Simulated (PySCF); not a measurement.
# C₃H₁₀GeN₃: interaction-energy calculation

- system: C₃H₁₀GeN₃, multiplicity 2
- method: revPBE-D3(BJ)/def2-SVP interaction energy, counterpoise and uncorrected, gas phase (PySCF 2.14.0)

The geometry comes from this level: GFN2-xTB, rigid scan.

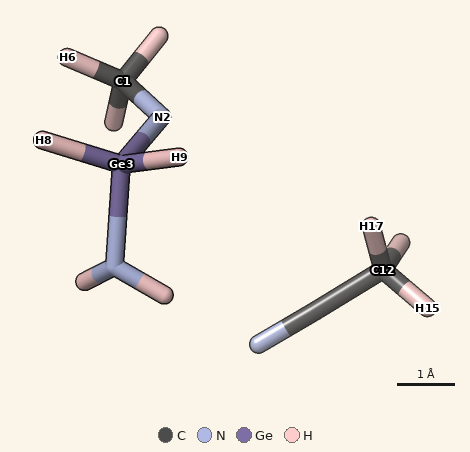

The input geometry (stick view, seen at a tilt; atoms are numbered from 1 in the order of the input). Sticks mark near contacts. Bond lengths as drawn: C–C 1.43 Å, C–H 1.09 to 1.10 Å, C–N 1.14 to 1.41 Å, Ge–H 1.50 to 1.51 Å, Ge–N 1.80 to 1.83 Å and H–N 1.01 Å.

## Input file
```
{"job": {"kind": "inter", "xc": "revPBE", "basis": "def2-SVP", "disp": "d3bj"}, "charge": 0, "multiplicity": 2, "parts": [{"atoms": "0-10", "charge": 0, "multiplicity": 2}, {"atoms": "11-16", "charge": 0, "multiplicity": 1}]}
C      1.203466    -1.056406     0.856175
N     -0.103245    -0.565831     0.693533
Ge    -0.607641     0.978356    -0.076499
N     -1.033910     0.694251    -1.832260
H      1.229875    -1.714761     1.732821
H      1.976931    -0.285024     0.950975
H      1.468019    -1.684620    -0.006905
H      0.411522     2.089248    -0.086923
H     -1.897020     1.359034     0.580899
H     -1.885028     0.176133    -2.002480
H     -0.311203     0.272060    -2.401313
C     -2.743580    -5.046235    -0.925981
C     -1.987945    -4.602564    -2.058274
N     -1.379145    -4.222979    -2.949668
H     -3.782934    -5.200167    -1.212352
H     -2.327021    -5.977050    -0.543129
H     -2.679756    -4.269956    -0.159354
```

The first line tells a small driver script what to run in PySCF; the rest is the geometry in Å.

Launched with:
```bash
OMP_NUM_THREADS=1 python <driver script> task.json out
```

## What the program printed
```
part 1, own basis, geometry of the cluster: E = -2228.1748054489 (as before)

part 2, own basis, geometry of the cluster: E = -132.6169864106 (as before)

part 1, own basis, relaxed alone: E = -2228.1745602126 (as before)

part 2, own basis, relaxed alone: E = -132.6171308386 (as before)

cluster
final grid: 133360 points
cycle   1  E = -2360.7934723688  dE = -2.408e-04  |g| = 1.219e-02  |ddm| = 1.436e-01
cycle   2  E = -2360.7928574656  dE =  6.149e-04  |g| = 3.805e-02  |ddm| = 4.606e-02
cycle   3  E = -2360.7935507418  dE = -6.933e-04  |g| = 2.868e-03  |ddm| = 3.133e-02
cycle   4  E = -2360.7935538530  dE = -3.111e-06  |g| = 2.104e-03  |ddm| = 4.999e-03
cycle   5  E = -2360.7935559392  dE = -2.086e-06  |g| = 2.311e-04  |ddm| = 2.020e-03
cycle   6  E = -2360.7935559723  dE = -3.312e-08  |g| = 5.676e-05  |ddm| = 3.760e-04
cycle   7  E = -2360.7935559736  dE = -1.357e-09  |g| = 2.744e-05  |ddm| = 7.492e-05
cycle   8  E = -2360.7935559740  dE = -3.902e-10  |g| = 1.106e-05  |ddm| = 3.968e-05
converged SCF energy = -2360.7935559740

part 1 in the basis of the cluster
final grid: 133360 points
cycle   1  E = -2228.1749162366  dE = -1.105e-04  |g| = 3.828e-04  |ddm| = 9.148e-02
cycle   2  E = -2228.1749162917  dE = -5.512e-08  |g| = 5.443e-04  |ddm| = 2.932e-03
cycle   3  E = -2228.1749164222  dE = -1.305e-07  |g| = 1.896e-04  |ddm| = 8.480e-04
cycle   4  E = -2228.1749164318  dE = -9.523e-09  |g| = 1.441e-04  |ddm| = 3.442e-04
cycle   5  E = -2228.1749164420  dE = -1.019e-08  |g| = 1.681e-05  |ddm| = 1.454e-04
cycle   6  E = -2228.1749164421  dE = -1.837e-10  |g| = 7.404e-06  |ddm| = 3.148e-05
converged SCF energy = -2228.1749164421

part 2 in the basis of the cluster
final grid: 133360 points
cycle   1  E = -132.6170625771  dE = -7.636e-05  |g| = 3.341e-04  |ddm| = 5.581e-02
cycle   2  E = -132.6170626067  dE = -2.969e-08  |g| = 3.706e-04  |ddm| = 1.380e-03
cycle   3  E = -132.6170626208  dE = -1.406e-08  |g| = 3.008e-04  |ddm| = 5.431e-04
cycle   4  E = -132.6170626402  dE = -1.942e-08  |g| = 6.556e-05  |ddm| = 2.331e-04
cycle   5  E = -132.6170626413  dE = -1.053e-09  |g| = 5.197e-06  |ddm| = 6.404e-05
cycle   6  E = -132.6170626413  dE = -7.873e-12  |g| = 1.541e-06  |ddm| = 6.361e-06
converged SCF energy = -132.6170626413

Interaction energy (kcal/mol)
  counterpoise       -1.435
  uncorrected        -1.552
  dispersion part    -0.445
  deformation        -0.165
  binding            -1.599

Decomposition of the uncorrected value (kcal/mol)
  electrostatic      -0.885
  Pauli              -0.018
  orbital            -0.204
  dispersion         -0.445

Charge of each part in the cluster: 0.000 -0.000
```

## Results in brief

```json
{"quantity": "outcome", "value": "converged"}
{"quantity": "total energy", "value": "−2360.820203 hartree"}
{"quantity": "interaction energy, counterpoise-corrected", "value": "−1.43 kcal/mol"}
{"quantity": "⟨S²⟩", "value": "0.753"}
{"quantity": "dipole moment", "value": "2.95 D"}
{"quantity": "hardware", "value": "1 CPU thread, shared host"}
{"quantity": "wall time", "value": "43 s"}
{"quantity": "peak memory", "value": "0.53 GiB"}
```

Hardware used: one thread of Arm Neoverse N1. The machine was shared with other jobs.
